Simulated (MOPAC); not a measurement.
## Run report: C2H5BrClSSbSi, frequency calculation (part 2 of 3)

Continued. System: C2H5BrClSSbSi, SMILES S=CC(Cl)(Br)[SiH2][SbH2]. Method: PM6-D3H4, closed shell, dispersion D3H4 (MOPAC 23.2.5). The geometry was optimised with PM6-D3H4.

Geometry of the input (Å):
```
S  -0.0132  0.0137  0.0760
C  1.5769  0.0015  -0.0215
C  2.5088  1.1599  -0.0029
Cl 2.4102  1.9929  1.5733
Br 2.1113  2.4584  -1.4605
Si 4.4262  0.8099  -0.1525
Sb 5.3760  -0.3488  -2.1983
H  2.0928  -0.9765  -0.0877
H  4.6743  -0.0039  1.0996
H  5.0334  2.1773  0.0749
H  4.3117  -1.6936  -2.3240
H  4.7589  0.6320  -3.4682
```

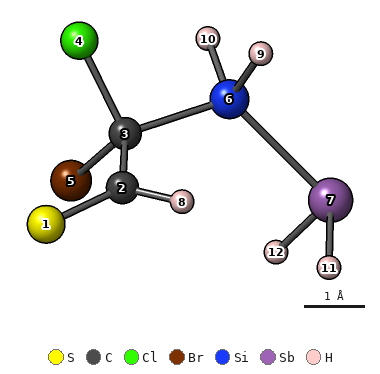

Figure 1. The structure (ball-and-stick view, seen at a tilt; atoms are numbered from 1 in the order of the input). Sticks mark near contacts.

## Output, continued
```
           1   -0.0032    0.0008   -0.0068   -0.0010    0.0034    0.0005   -0.1093   -0.0258
           2    0.0005    0.0035   -0.0052   -0.0005    0.0005   -0.0004    0.0054    0.0072
           3   -0.0026    0.0003    0.0021    0.0012    0.0088   -0.0041    0.0005   -0.0003
           4    0.0015   -0.0010    0.0045    0.0009   -0.0053   -0.0004    0.1836    0.0685
           5   -0.0100   -0.0288    0.0320    0.0030    0.0007    0.0035   -0.1473    0.0527
           6    0.0221   -0.0029   -0.0197   -0.0115   -0.0898    0.0416   -0.0063    0.0014
           7   -0.0047   -0.0734    0.1166    0.0135   -0.0149    0.0073    0.1245   -0.0490
           8    0.0059    0.0441   -0.0649   -0.0075    0.0014   -0.0049    0.1616   -0.1065
           9    0.0480   -0.0064   -0.0118    0.0026    0.0692   -0.0342    0.0154   -0.0023
          10    0.0018    0.0022   -0.0045   -0.0003    0.0036   -0.0010    0.0025   -0.0009
          11   -0.0087   -0.0030    0.0063    0.0006   -0.0024    0.0019   -0.0046    0.0015
          12   -0.0123   -0.0044    0.0084    0.0005   -0.0072    0.0048   -0.0062    0.0021
          13   -0.0003    0.0008   -0.0018   -0.0003   -0.0008    0.0002    0.0007   -0.0004
          14    0.0014   -0.0010    0.0015    0.0002    0.0005   -0.0003   -0.0008    0.0005
          15   -0.0017    0.0010   -0.0018   -0.0003   -0.0013    0.0007    0.0008   -0.0006
          16   -0.0025   -0.0017   -0.0485   -0.0127    0.0038   -0.0040   -0.0164    0.0004
          17    0.0012    0.0011    0.0138    0.0030   -0.0062   -0.0094   -0.0035   -0.0008
          18    0.0015    0.0039    0.0066    0.0010   -0.0099   -0.0173   -0.0006   -0.0002
          19    0.0008    0.0018    0.0024   -0.0022    0.0001   -0.0004   -0.0000   -0.0001
          20    0.0017   -0.0000   -0.0002   -0.0014    0.0002    0.0001   -0.0002    0.0000
          21   -0.0011    0.0012    0.0004   -0.0035    0.0002   -0.0000   -0.0002    0.0001
          22    0.0043    0.0439   -0.0636   -0.0068    0.0051   -0.0082    0.2413    0.6449
          23   -0.0093    0.0026   -0.0120   -0.0010    0.0167   -0.0065   -0.0608    0.3550
          24   -0.0823    0.0124    0.0816    0.0445    0.3475   -0.1661    0.0264   -0.0151
          25   -0.2400    0.3758    0.1659    0.0930   -0.0163    0.0741    0.0093   -0.0059
          26    0.1310   -0.0459   -0.0159    0.0120    0.1716    0.3040    0.0274   -0.0019
          27    0.1044   -0.0751   -0.0428   -0.0085    0.0984    0.1556    0.0140    0.0012
          28    0.3286    0.2575    0.2005    0.0846   -0.0155    0.0041   -0.1240    0.0169
          29   -0.1204   -0.1109   -0.0935   -0.0410   -0.0161   -0.0484    0.0409   -0.0119
          30   -0.1356    0.0177   -0.0138    0.0213    0.1794    0.3387    0.0370   -0.0015
          31   -0.0473   -0.0515   -0.0723    0.1313   -0.0099    0.0064    0.0000   -0.0005
          32    0.0313    0.0405    0.0578   -0.1135    0.0090   -0.0044    0.0002    0.0004
          33    0.0596   -0.0390   -0.0864    0.3142   -0.0362   -0.0144   -0.0040   -0.0002
          34    0.0257   -0.0738   -0.1002    0.2154   -0.0163    0.0054    0.0001   -0.0004
          35   -0.0467   -0.0248   -0.0771    0.2676   -0.0339   -0.0129   -0.0017   -0.0007
          36   -0.0406    0.0116   -0.0140    0.0989   -0.0169   -0.0112   -0.0011   -0.0000

   Root No.      25        26        27        28        29        30

                25 A      26 A      27 A      28 A      29 A      30 A

                1268.7    2047.9    2071.3    2074.7    2095.0    2667.3

           1   -0.0324   -0.0001    0.0000   -0.0000    0.0000    0.0020
           2   -0.0044   -0.0000   -0.0000   -0.0000    0.0000   -0.0011
           3    0.0001    0.0000   -0.0000    0.0000    0.0000    0.0000
           4    0.2154    0.0000   -0.0001   -0.0000   -0.0001    0.0332
           5    0.1074    0.0002   -0.0001    0.0000   -0.0000   -0.0592
           6   -0.0001   -0.0000   -0.0000    0.0000   -0.0000    0.0016
           7   -0.1054    0.0004    0.0001    0.0000    0.0000   -0.0009
           8   -0.0690   -0.0008    0.0006    0.0001    0.0000   -0.0064
           9    0.0015   -0.0006   -0.0003   -0.0001   -0.0000    0.0000
          10    0.0004   -0.0000    0.0000   -0.0000    0.0000    0.0000
          11   -0.0005    0.0000    0.0000    0.0000   -0.0000    0.0002
          12   -0.0004    0.0000   -0.0000   -0.0000   -0.0000    0.0002
          13    0.0002   -0.0000    0.0000    0.0000   -0.0000    0.0000
          14    0.0001    0.0000   -0.0000   -0.0000    0.0000    0.0001
          15   -0.0002   -0.0000    0.0000    0.0000   -0.0000   -0.0001
          16    0.0054   -0.0093    0.0033    0.0006    0.0003   -0.0005
          17   -0.0008   -0.0084    0.0198    0.0034   -0.0001   -0.0001
          18    0.0000   -0.0145   -0.0120   -0.0021    0.0001    0.0001
          19    0.0001   -0.0001   -0.0001    0.0009   -0.0035    0.0000
          20    0.0000   -0.0001   -0.0007    0.0046   -0.0012    0.0000
          21   -0.0000   -0.0002    0.0004   -0.0027   -0.0031   -0.0000
          22   -0.4915    0.0007   -0.0013   -0.0001   -0.0001   -0.4400
          23   -0.2846    0.0003   -0.0003   -0.0003    0.0001    0.8076
          24    0.0133   -0.0001   -0.0001   -0.0000    0.0001   -0.0200
          25    0.0063    0.0514    0.0558    0.0093   -0.0019    0.0001
          26   -0.0019   -0.2201   -0.2136   -0.0345    0.0088   -0.0003
          27   -0.0003    0.3721    0.3962    0.0627   -0.0151   -0.0005
          28    0.0159    0.2007   -0.1492   -0.0239   -0.0056    0.0010
          29   -0.0054    0.4682   -0.3510   -0.0546   -0.0134   -0.0002
          30   -0.0019    0.0488   -0.0520   -0.0076   -0.0013   -0.0002
          31   -0.0007    0.0092    0.0405   -0.2490    0.2891   -0.0006
          32    0.0010    0.0140    0.0546   -0.3320    0.4012   -0.0001
          33   -0.0004    0.0010    0.0046   -0.0307    0.0209    0.0003
          34   -0.0010    0.0034   -0.0204    0.1366    0.1335    0.0001
          35   -0.0007   -0.0077    0.0341   -0.2240   -0.2501   -0.0002
          36    0.0002    0.0119   -0.0539    0.3554    0.3714    0.0002

           MASS-WEIGHTED COORDINATE ANALYSIS (NORMAL COORDINATES)

   Root No.       1         2         3         4         5         6         7         8

                 1 A       2 A       3 A       4 A       5 A       6 A       7 A       8 A

                 -66.6      52.3      63.9      93.3     114.9     124.5     158.3     217.0

           1   -0.1207    0.2698    0.2390    0.1580    0.0398   -0.1187    0.3641   -0.1850
           2    0.0850   -0.3371   -0.2874   -0.2097    0.1745    0.2348    0.4938   -0.0123
           3    0.6671   -0.0143    0.0025    0.0072   -0.1022    0.0393   -0.1138   -0.1117
           4   -0.0717    0.1643    0.1443    0.0934    0.0260   -0.0672    0.2178   -0.0975
           5   -0.0099   -0.0268   -0.0434    0.0096   -0.0344   -0.0027    0.0108   -0.1346
           6   -0.3970   -0.2192    0.0001   -0.0149   -0.1871    0.0827   -0.1541   -0.2522
           7   -0.0364    0.0441    0.0627    0.0275    0.0728   -0.0316    0.1864    0.0159
           8   -0.0397    0.0676    0.0219    0.0657   -0.0776   -0.0321    0.0420   -0.2265
           9   -0.0828   -0.0772    0.0849   -0.0520   -0.1194    0.1139    0.0510   -0.0157
          10   -0.1969   -0.1030   -0.3285    0.0728    0.5066   -0.3255   -0.3700    0.1301
          11   -0.1866   -0.1477    0.1555    0.1554   -0.4201   -0.1593    0.0055    0.3173
          12   -0.1196   -0.0034   -0.0162   -0.1039    0.0402    0.2068    0.0240   -0.5090
          13    0.1479   -0.1502    0.5507   -0.2032   -0.0600    0.1592   -0.3568    0.0151
          14    0.0856    0.4864   -0.1636    0.1936   -0.1875   -0.2109   -0.1754   -0.1673
          15   -0.1587    0.0841   -0.0715   -0.0147   -0.2337    0.0814    0.0839    0.5356
          16   -0.0635    0.1104    0.1003   -0.0041    0.1416    0.0496    0.2858    0.1349
          17   -0.1196    0.3548    0.0588   -0.1743    0.2337    0.4497   -0.1047    0.1285
          18    0.0512   -0.1853    0.1942    0.1088    0.1311   -0.3357    0.2207    0.0039
          19    0.1169   -0.0863   -0.5014   -0.0057   -0.3379    0.1019    0.0315   -0.0234
          20    0.0654   -0.3268    0.1650   -0.1198    0.1854   -0.1229   -0.0717    0.0094
          21    0.0125    0.1365   -0.0621    0.0572    0.2571   -0.0642   -0.0990    0.0029
          22   -0.0316    0.0754    0.0605    0.0438   -0.0095   -0.0320    0.0376   -0.0513
          23   -0.0161    0.0050   -0.0034    0.0108   -0.0192   -0.0051   -0.0083   -0.0541
          24   -0.4088   -0.1473   -0.0202   -0.0004   -0.1095    0.0377   -0.1302   -0.2230
          25   -0.0422    0.0621    0.0225   -0.0737    0.0382    0.1067    0.0247    0.0850
          26   -0.0504    0.1324    0.0040   -0.0796    0.0700    0.1753   -0.0457    0.0865
          27   -0.0019   -0.0042    0.0318    0.0045    0.0365   -0.0266    0.0311    0.0257
          28   -0.0061   -0.0038    0.0257    0.0512    0.0008   -0.0460    0.0730   -0.0298
          29   -0.0299    0.0865    0.0065   -0.0619    0.0582    0.1221   -0.0324    0.0568
          30    0.0457   -0.1111    0.0475    0.0770   -0.0063   -0.1666    0.0731   -0.0696
          31    0.0037    0.0168   -0.0863   -0.3251   -0.1306   -0.1927    0.0017   -0.0406
          32    0.0140   -0.0592    0.0456    0.2710    0.0951    0.1588   -0.0093    0.0297
          33   -0.0356    0.1484   -0.0001   -0.4189   -0.0067   -0.1943    0.0358    0.0058
          34    0.0316   -0.0771   -0.0582    0.4570    0.0315    0.3065   -0.0682    0.0010
          35    0.0321   -0.1405    0.0528    0.3743    0.0884    0.1438   -0.0026    0.0234
          36    0.0098   -0.0319    0.0238    0.0723    0.0443   -0.0240    0.0219    0.0132

   Root No.       9        10        11        12        13        14        15        16

                 9 A      10 A      11 A      12 A      13 A      14 A      15 A      16 A

                 242.9     300.0     392.7     425.9     491.9     529.2     554.9     683.9

           1   -0.0674   -0.4183   -0.0407   -0.1724    0.0168   -0.0104    0.0517    0.0495
           2   -0.1720   -0.2038   -0.0143   -0.0967   -0.0605    0.0007   -0.0220   -0.0222
           3   -0.1724    0.0154    0.0047    0.0034    0.0314    0.0026    0.0093   -0.0454
           4   -0.0368   -0.2035   -0.0130   -0.0584    0.0075   -0.0011    0.0042   -0.0100
           5    0.2234    0.1702    0.0351    0.2237    0.4978    0.0000    0.2390    0.2428
           6   -0.3735    0.0684    0.0056    0.0028   -0.0507    0.0030   -0.0158    0.2448
           7   -0.0464    0.0661    0.0052    0.2311    0.0309   -0.0042    0.0259    0.1046
           8    0.2300    0.0068    0.0333    0.0380    0.4465    0.0065    0.1674    0.0650
           9    0.2487    0.0023   -0.0396    0.0328   -0.3188   -0.0167   -0.0886    0.6522
          10    0.1695   -0.0675   -0.0003   -0.0849   -0.0220    0.0132   -0.0067    0.0428
          11    0.3139   -0.0187   -0.0205   -0.0286   -0.2120   -0.0373   -0.0760   -0.2381
          12    0.4988    0.0726   -0.0520   -0.0150   -0.2118   -0.0558   -0.0797   -0.3676
          13   -0.0402   -0.0761    0.0074   -0.0396    0.0506   -0.0036    0.0060   -0.0297
          14   -0.2255    0.1122   -0.0650   -0.0040   -0.2374   -0.0000   -0.0485    0.0549
          15   -0.0315   -0.1466    0.0715   -0.0097    0.2650    0.0056    0.0568   -0.0640
          16   -0.1065    0.5035    0.0518    0.4993   -0.1210   -0.0026   -0.1268   -0.1354
          17    0.0188    0.1652    0.2038   -0.3534    0.1329    0.1798   -0.2772    0.0509
          18   -0.0359    0.4665   -0.1063   -0.4705   -0.0014    0.2879    0.1719    0.0206
          19    0.0467    0.1259    0.0080   -0.1715    0.0178   -0.0933    0.0193    0.0118
          20   -0.0493   -0.1364    0.0036    0.1762   -0.0422   -0.0128    0.0707   -0.0307
          21   -0.0552   -0.2088   -0.0059    0.2580   -0.0179   -0.0525   -0.0483   -0.0009
          22    0.0134   -0.0608   -0.0015   -0.0313    0.0433    0.0015    0.0170   -0.0000
          23    0.0658    0.0457    0.0116    0.0530    0.1642    0.0021    0.0738    0.0569
          24   -0.4114    0.0606    0.0205    0.0053    0.1258    0.0148    0.0422   -0.2467
          25   -0.0115    0.0795   -0.1988    0.1392   -0.1986    0.0582    0.2537    0.2253
          26   -0.0172    0.0610   -0.4110   -0.0774    0.0124   -0.0188    0.2328   -0.1100
          27   -0.0189    0.1039   -0.2307   -0.0974    0.0163    0.0157    0.1443   -0.0930
          28    0.0146    0.0506    0.0901    0.1523    0.1091    0.0866   -0.2214   -0.1971
          29   -0.0113    0.0505   -0.0724   -0.0864   -0.0352   -0.0039    0.0838    0.0638
          30   -0.0025    0.0715    0.5092   -0.0997    0.0329    0.0479   -0.3178    0.1391
          31    0.0253   -0.0968   -0.2651    0.1128    0.0939    0.4596   -0.2747    0.0221
          32   -0.0188    0.0631    0.1695   -0.0741   -0.0616   -0.3191    0.1826   -0.0133
          33   -0.0193    0.0693    0.3396   -0.0667   -0.1215   -0.3502    0.3202   -0.0498
          34    0.0272   -0.1017    0.2072    0.1084   -0.1518    0.4640    0.2744   -0.0600
          35   -0.0252    0.0569   -0.2673   -0.0390    0.1352   -0.2743   -0.2828    0.0569
          36   -0.0269    0.0705   -0.2497   -0.0613    0.1452   -0.3575   -0.2905    0.0605

   Root No.      17        18        19        20        21        22        23        24

                17 A      18 A      19 A      20 A      21 A      22 A      23 A      24 A

                 712.6     791.8     815.6     854.6     892.4     901.7     963.5    1243.4

           1   -0.0337    0.0075   -0.0578   -0.0108    0.0323    0.0051   -0.4824   -0.1610
           2    0.0050    0.0338   -0.0446   -0.0055    0.0048   -0.0040    0.0237    0.0446
           3   -0.0268    0.0029    0.0182    0.0124    0.0827   -0.0412    0.0022   -0.0020
           4    0.0096   -0.0061    0.0235    0.0056   -0.0305   -0.0024    0.4960    0.2612
           5   -0.0642   -0.1697    0.1680    0.0190    0.0041    0.0216   -0.3979    0.2010
           6    0.1418   -0.0170   -0.1034   -0.0740   -0.5148    0.2556   -0.0170    0.0054
           7   -0.0301   -0.4325    0.6113    0.0866   -0.0856    0.0445    0.3363   -0.1868
           8    0.0375    0.2601   -0.3402   -0.0480    0.0080   -0.0303    0.4366   -0.4065
           9    0.3078   -0.0378   -0.0620    0.0168    0.3969   -0.2103    0.0417   -0.0086
          10    0.0200    0.0227   -0.0408   -0.0030    0.0357   -0.0108    0.0116   -0.0058
          11   -0.0962   -0.0306    0.0568    0.0071   -0.0238    0.0202   -0.0212    0.0096
          12   -0.1358   -0.0449    0.0761    0.0052   -0.0713    0.0506   -0.0288    0.0136
          13   -0.0047    0.0119   -0.0242   -0.0052   -0.0122    0.0029    0.0047   -0.0035
          14    0.0238   -0.0153    0.0200    0.0032    0.0075   -0.0042   -0.0057    0.0053
          15   -0.0279    0.0149   -0.0239   -0.0051   -0.0191    0.0106    0.0052   -0.0057
          16   -0.0246   -0.0154   -0.3891   -0.1253    0.0337   -0.0377   -0.0679    0.0022
          17    0.0118    0.0103    0.1107    0.0292   -0.0541   -0.0880   -0.0143   -0.0049
          18    0.0149    0.0351    0.0530    0.0097   -0.0873   -0.1624   -0.0027   -0.0010
          19    0.0165    0.0337    0.0408   -0.0450    0.0023   -0.0075   -0.0004   -0.0017
          20    0.0352   -0.0002   -0.0035   -0.0296    0.0042    0.0021   -0.0018    0.0002
          21   -0.0227    0.0223    0.0059   -0.0714    0.0039   -0.0000   -0.0014    0.0014
          22    0.0079    0.0750   -0.0966   -0.0126    0.0085   -0.0146    0.1889    0.7127
          23   -0.0172    0.0044   -0.0182   -0.0019    0.0277   -0.0115   -0.0476    0.3924
          24   -0.1529    0.0211    0.1239    0.0828    0.5774   -0.2956    0.0207   -0.0167
          25   -0.4458    0.6420    0.2520    0.1731   -0.0270    0.1317    0.0073   -0.0065
          26    0.2434   -0.0784   -0.0241    0.0224    0.2851    0.5408    0.0215   -0.0021
          27    0.1939   -0.1283   -0.0651   -0.0159    0.1635    0.2768    0.0110    0.0013
          28    0.6104    0.4399    0.3047    0.1574   -0.0257    0.0073   -0.0971    0.0187
          29   -0.2236   -0.1894   -0.1420   -0.0764   -0.0267   -0.0861    0.0320   -0.0132
          30   -0.2519    0.0303   -0.0209    0.0397    0.2980    0.6025    0.0290   -0.0017
          31   -0.0878   -0.0880   -0.1098    0.2443   -0.0165    0.0113    0.0000   -0.0005
          32    0.0582    0.0692    0.0878   -0.2112    0.0150   -0.0078    0.0002    0.0005
          33    0.1107   -0.0666   -0.1313    0.5848   -0.0601   -0.0255   -0.0031   -0.0002
          34    0.0478   -0.1261   -0.1522    0.4009   -0.0271    0.0095    0.0001   -0.0005
          35   -0.0868   -0.0423   -0.1171    0.4982   -0.0564   -0.0229   -0.0013   -0.0007
          36   -0.0753    0.0198   -0.0213    0.1840   -0.0282   -0.0199   -0.0009   -0.0000

   Root No.      25        26        27        28        29        30

                25 A      26 A      27 A      28 A      29 A      30 A

                1268.7    2047.9    2071.3    2074.7    2095.0    2667.3

           1   -0.1642   -0.0004    0.0001   -0.0000    0.0002    0.0117
           2   -0.0223   -0.0001   -0.0001   -0.0000    0.0000   -0.0065
           3    0.0006    0.0000   -0.0000    0.0000    0.0000    0.0002
           4    0.6684    0.0000   -0.0007   -0.0001   -0.0003    0.1207
           5    0.3334    0.0009   -0.0006    0.0001   -0.0002   -0.2152
           6   -0.0003   -0.0000   -0.0000    0.0000   -0.0000    0.0057
           7   -0.3271    0.0022    0.0005    0.0000    0.0002   -0.0031
           8   -0.2142   -0.0042    0.0033    0.0006    0.0001   -0.0232
           9    0.0047   -0.0028   -0.0019   -0.0003   -0.0001    0.0000
          10    0.0024   -0.0002    0.0000   -0.0000    0.0000    0.0002
          11   -0.0025    0.0002    0.0002    0.0000   -0.0000    0.0010
          12   -0.0020    0.0003   -0.0001   -0.0000   -0.0000    0.0013
          13    0.0012   -0.0002    0.0003    0.0001   -0.0000    0.0001
          14    0.0011    0.0002   -0.0001   -0.0001    0.0000    0.0007
          15   -0.0015   -0.0003    0.0002    0.0001   -0.0000   -0.0007
          16    0.0255   -0.0720    0.0279    0.0050    0.0023   -0.0027
          17   -0.0039   -0.0653    0.1699    0.0290   -0.0009   -0.0004
          18    0.0001   -0.1124   -0.1031   -0.0179    0.0010    0.0003
          19    0.0011   -0.0012   -0.0026    0.0163   -0.0564    0.0002
          20    0.0001   -0.0019   -0.0120    0.0811   -0.0190    0.0001
          21   -0.0003   -0.0031    0.0064   -0.0473   -0.0505   -0.0002
          22   -0.4418    0.0010   -0.0022   -0.0001   -0.0002   -0.4633
          23   -0.2558    0.0004   -0.0004   -0.0005    0.0001    0.8504
          24    0.0119   -0.0002   -0.0002   -0.0000    0.0001   -0.0210
          25    0.0056    0.0756    0.0907    0.0151   -0.0028    0.0001
          26   -0.0017   -0.3237   -0.3473   -0.0558    0.0129   -0.0003
          27   -0.0003    0.5473    0.6441    0.1016   -0.0221   -0.0005
          28    0.0143    0.2952   -0.2425   -0.0387   -0.0082    0.0011
          29   -0.0049    0.6888   -0.5707   -0.0884   -0.0197   -0.0002
          30   -0.0017    0.0718   -0.0846   -0.0123   -0.0019   -0.0003
          31   -0.0006    0.0135    0.0659   -0.4034    0.4232   -0.0007
          32    0.0009    0.0207    0.0888   -0.5378    0.5872   -0.0001
          33   -0.0004    0.0015    0.0075   -0.0498    0.0305    0.0004
          34   -0.0009    0.0050   -0.0332    0.2214    0.1955    0.0001
          35   -0.0006   -0.0113    0.0555   -0.3629   -0.3661   -0.0002
          36    0.0002    0.0175   -0.0877    0.5757    0.5437    0.0002

          DESCRIPTION OF VIBRATIONS
```

Cost: the MOPAC run behind this (12 atoms in its input) needed 2 s of wall time on one thread of Arm Neoverse N1. Launch command: `mopac input.mop`. The host was shared, so the time is rough.
